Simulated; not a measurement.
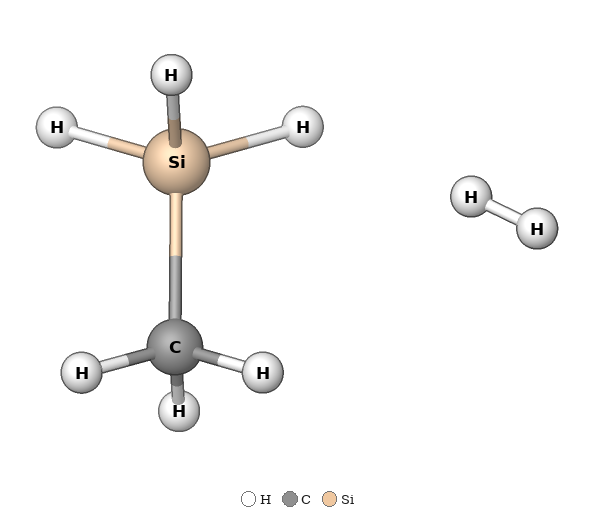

Computed geometry: PBE-D4/def2-SVP optimisation. No frequency run is at hand to confirm it as a minimum. Level of theory: RKS PBE-D4/def2-SVP.

Estimate the dipole moment.

Answer. 0.81 D.

Estimate the dispersion correction.

Answer. −11.8 kJ/mol.

Cost: the run behind this (10 atoms in its input) took 1.8 s of wall time on 2 threads (processor not recorded). The program was a development build.
